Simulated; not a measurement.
**FH2MgN: rigid scan of one bond length**

Aim: a rigid scan of one bond length, for FH2MgN, run from a script.

Computed with an electronic-structure code through its Python package. Level of theory: CAM-B3LYP/6-31G*.

## (1) Starting point

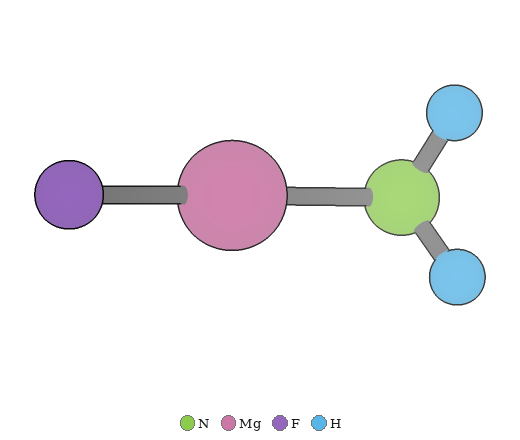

The structure that the script starts from, seen from a chosen angle (nitrogen green, magnesium pink, fluorine purple, hydrogen blue).

The script holds or builds the structure itself.

## (2) The script

scan.py

```python
"""Stretching a bond of FH2MgN, the rest held rigid."""

from dataclasses import dataclass

import dft as az
import matplotlib.pyplot as plt
import numpy as np


@dataclass
class RunConfig:
    basis_set: str = "6-31G*"
    xc: str = "cam_b3lyp"


settings = RunConfig()

fh2mgn = (
    az.Crystal.molecule()
    .atom("N", (-0.8703, 0.6118, 0.0032))
    .atom("Mg", (0.581, -0.7489, 0.3175))
    .atom("F", (1.969, -2.0666, 0.6126))
    .atom("H", (-0.3933, 1.608, 0.0376))
    .atom("H", (-1.2366, 0.5221, -1.0123))
)

symbols = [site.symbol for site in fh2mgn.cartesian_sites]
start = np.array([site.position_ang for site in fh2mgn.cartesian_sites])
axis = (start[1] - start[0]) / np.linalg.norm(start[1] - start[0])
moving = [1, 2]
lengths, energies = [1.772, 1.853, 1.934, 2.014, 2.095, 2.175, 2.256, 2.377], []
for length in lengths:
    xyz = start.copy()
    xyz[moving] += (length - np.linalg.norm(start[1] - start[0])) * axis
    point = az.Crystal.molecule()
    for symbol, xyz in zip(symbols, xyz):
        point = point.atom(symbol, xyz.tolist())
    calculation = (
        point.calculation()
        .basis(gaussian=settings.basis_set)
        .functional(settings.xc)
    )
    data = calculation.run().report
    energies.append(data["free_energy_ev"])
    print(f"r = {length:6.3f} A  E = {energies[-1]:.5f} eV  <S^2> = {abs(data['mean_field']['state']['spin_squared']):.3f}")

# quartic fit about the minimum
fit = np.polynomial.Polynomial.fit(lengths, np.array(energies) - min(energies), 4).convert()
roots = [r.real for r in fit.deriv().roots() if abs(r.imag) < 1e-9 and fit.deriv(2)(r.real) > 0]
r_e = min(roots, key=lambda r: abs(r - lengths[int(np.argmin(energies))]))
print(f"minimum of the fit at {r_e:.4f} A, force constant {fit.deriv(2)(r_e):.2f} eV/A^2")
plt.figure(figsize=(4.5, 3))
plt.plot(lengths, np.array(energies) - min(energies), "o-")
plt.xlabel("bond length (A)")
plt.ylabel("E - E(min) (eV)")
plt.tight_layout()
plt.savefig("scan.png", dpi=100)
```

## (3) The input behind the calls

The engine receives this input (first run):

```yaml
crystal:
  periodic: [false, false, false]
  atoms:
    - { symbol: "N", position_ang: [-0.8703, 0.6118, 0.0032] }
    - { symbol: Mg, position_ang: [0.40655600993935703, -0.58534598823433, 0.27972163158818986] }
    - { symbol: F, position_ang: [1.7945560099393572, -1.9030459882343302, 0.5748216315881899] }
    - { symbol: H, position_ang: [-0.3933, 1.608, 0.0376] }
    - { symbol: H, position_ang: [-1.2366, 0.5221, -1.0123] }
basis:
  gaussian:
    orbitals: "6-31G*"
hamiltonian:
  xc: cam_b3lyp
```

## (4) Launch

Launch:

```sh
> python scan.py
```

Standard output:

```text
r =  1.772 A  E = -9683.21391 eV  <S^2> = 0.000
r =  1.853 A  E = -9683.39537 eV  <S^2> = 0.000
r =  1.934 A  E = -9683.43730 eV  <S^2> = 0.000
r =  2.014 A  E = -9683.38120 eV  <S^2> = 0.000
r =  2.095 A  E = -9683.25520 eV  <S^2> = 0.000
r =  2.175 A  E = -9683.08397 eV  <S^2> = 0.000
r =  2.256 A  E = -9682.87951 eV  <S^2> = 0.000
r =  2.377 A  E = -9682.54121 eV  <S^2> = 0.000
minimum of the fit at 1.9239 A, force constant 15.87 eV/A^2
```

Run time: 9.2 s. Hardware: 1 thread of Arm Neoverse V2, shared host; peak memory 0.21 GiB.

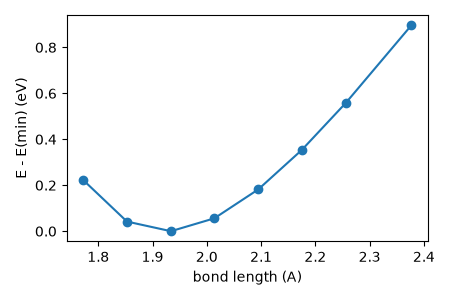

scan.png, as the script drew it.

## (5) What changed from run to run

The engine's inputs for some of the other runs:

Run 3, against run 1:

```diff
@@ -5,2 +5,2 @@
-    - { symbol: Mg, position_ang: [0.40655600993935703, -0.58534598823433, 0.27972163158818986] }
-    - { symbol: F, position_ang: [1.7945560099393572, -1.9030459882343302, 0.5748216315881899] }
+    - { symbol: Mg, position_ang: [0.5232888957238806, -0.6947916146981908, 0.30500182589817104] }
+    - { symbol: F, position_ang: [1.9112888957238807, -2.012491614698191, 0.6001018258981711] }
```

Run 7, against run 1:

```diff
@@ -5,2 +5,2 @@
-    - { symbol: Mg, position_ang: [0.40655600993935703, -0.58534598823433, 0.27972163158818986] }
-    - { symbol: F, position_ang: [1.7945560099393572, -1.9030459882343302, 0.5748216315881899] }
+    - { symbol: Mg, position_ang: [0.7553135205548471, -0.9123316870522845, 0.35525011335381274] }
+    - { symbol: F, position_ang: [2.1433135205548473, -2.2300316870522847, 0.6503501133538128] }
```

Run 8, against run 1:

```diff
@@ -5,2 +5,2 @@
-    - { symbol: Mg, position_ang: [0.40655600993935703, -0.58534598823433, 0.27972163158818986] }
-    - { symbol: F, position_ang: [1.7945560099393572, -1.9030459882343302, 0.5748216315881899] }
+    - { symbol: Mg, position_ang: [0.8425028982087197, -0.9940781117567732, 0.3741322337952185] }
+    - { symbol: F, position_ang: [2.23050289820872, -2.3117781117567735, 0.6692322337952186] }
```

Lines on the test bed's own set-up are left out of the output.

## (6) What each run gave

The 8 runs, in the order started:

| run | distance (Å) | energy from run 3 (eV) | SCF cycles | CPU time (s) |
| --- | --- | --- | --- | --- |
| 1 | 1.77 | 0.2234 | 16 | 1.1 |
| 2 | 1.85 | 0.0419 | 16 | 1 |
| 3 | 1.93 | 0.0000 | 16 | 0.98 |
| 4 | 2.01 | 0.0561 | 15 | 0.97 |
| 5 | 2.10 | 0.1821 | 16 | 0.98 |
| 6 | 2.17 | 0.3533 | 16 | 0.99 |
| 7 | 2.26 | 0.5578 | 16 | 0.99 |
| 8 | 2.38 | 0.8961 | 17 | 0.99 |

## (7) Outcome

| quantity | value |
| --- | --- |
| bond length at the fit's minimum | 1.9239 Å |
| runs compared | 8 |
| range of energy | 0.896 eV |
| lowest point, distance (Å) | 1.93 |

**Reading.** The curve has its lowest point inside the range, at 1.93. The ends stand 0.223 and 0.896 eV above it. The distance scanned is the script's pair 0, 1. What to keep in mind:
- The rest of the molecule is held rigid at a force-field or estimated start geometry, and the basis set is modest; single-reference methods fail as a bond breaks.
- The orbitals are restricted, so S² is zero by construction.
